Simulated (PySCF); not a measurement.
C$_{5}$H$_{6}$F$_{5}$OP (SMILES O=P1(C(F)(F)C(F)(F)F)CCC1)

```yaml
atoms:
  - { symbol: O, position_ang: [0.6952, -0.0894, -2.1799] }
  - { symbol: P, position_ang: [0.0151, -0.0860, -0.8915] }
  - { symbol: C, position_ang: [1.1576, -0.7378, 0.4717] }
  - { symbol: F, position_ang: [1.3478, -2.0629, 0.3090] }
  - { symbol: F, position_ang: [0.6532, -0.5688, 1.7137] }
  - { symbol: C, position_ang: [2.4791, 0.0254, 0.3440] }
  - { symbol: F, position_ang: [3.2161, -0.4318, -0.6540] }
  - { symbol: F, position_ang: [3.2224, 0.0096, 1.4486] }
  - { symbol: F, position_ang: [2.1809, 1.3111, 0.0860] }
  - { symbol: C, position_ang: [-1.6060, -0.8880, -0.5366] }
  - { symbol: C, position_ang: [-2.0067, 0.3297, 0.3269] }
  - { symbol: C, position_ang: [-0.9211, 1.3198, -0.1510] }
  - { symbol: H, position_ang: [-2.1802, -0.9568, -1.4607] }
  - { symbol: H, position_ang: [-1.6226, -1.8538, -0.0373] }
  - { symbol: H, position_ang: [-1.8912, 0.1114, 1.3868] }
  - { symbol: H, position_ang: [-3.0227, 0.6764, 0.1515] }
  - { symbol: H, position_ang: [-0.4580, 1.9316, 0.6183] }
  - { symbol: H, position_ang: [-1.2678, 1.9666, -0.9572] }
```

Geometry: GFN2-xTB.

Level of theory: PySCF, PBE0/pcSseg-1, SCF density, gas phase, non-relativistic.

Predict the electron density and electron localisation function between the atoms.

Answer. C–F (1.35 Å): the density is about 2.3 e/Å³ at the midpoint, with its minimum of 1.8 e/Å³ about 0.5 Å from C; the ELF peaks at about 0.85 between the atoms; a shared but strongly polarised pair.
P–O (1.46 Å): the density is about 1.9 e/Å³ at the midpoint; the ELF peaks at about 0.80 between the atoms (a short, strongly polar bond).
C–H (1.09 Å): ρ at the midpoint is about 2 e/Å³; the ELF climbs to about 1 towards the hydrogen, as it does in any bond to H; a covalent bond by its length.
C–P (1.89 Å): the density is about 1.1 e/Å³ at the midpoint, with its minimum of 1 e/Å³ about 1.2 Å from C; the ELF peaks at about 1 between the atoms: a shared electron pair.

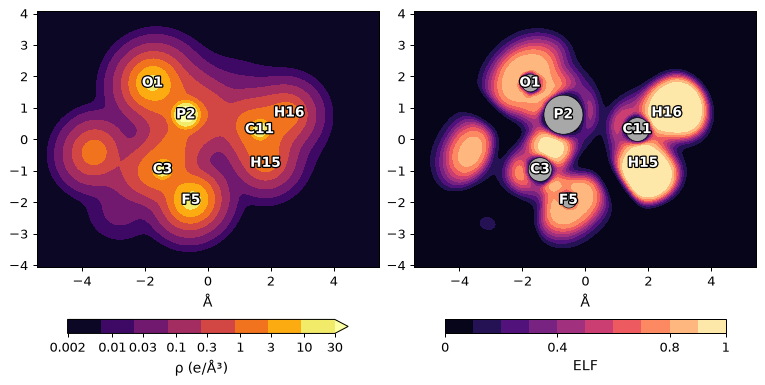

Computed electron density and electron localisation function on the plane of atoms H15, C11 and H16, in this order. Grey discs cover the atomic cores in the ELF map. 

The PBE0/pcSseg-1 NMR shielding run behind this (18 atoms in its input) needed 3.1 min on one thread (processor not recorded).
